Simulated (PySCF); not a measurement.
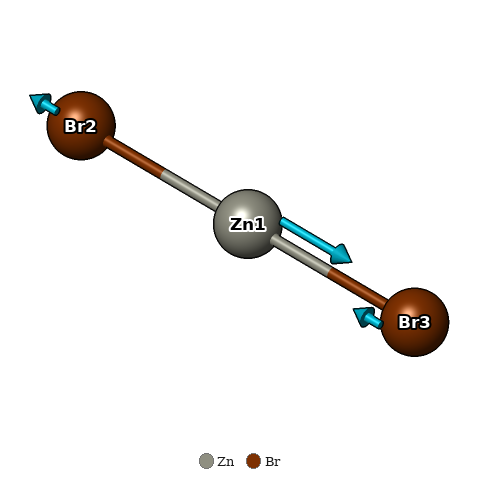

The arrows show one normal mode. Harmonic vibrations computed with RKS-based PBE0, Zn def2-SVP, Br def2-SVP; non-relativistic; density fitting (PySCF 2.14.0) at a stationary point of the same level.

What kind of motion is it?

Mostly out-of-phase stretching of 2 Zn–Br bonds.

At what wavenumber does it lie?

405 cm⁻¹, symmetry σu+ in D∞h, infrared intensity 60 km/mol; it is mode 4 of 4 counted from the lowest.

Cost: the PySCF run behind this (3 atoms in its input) took 9.2 s of wall time on 4 threads (processor not recorded).
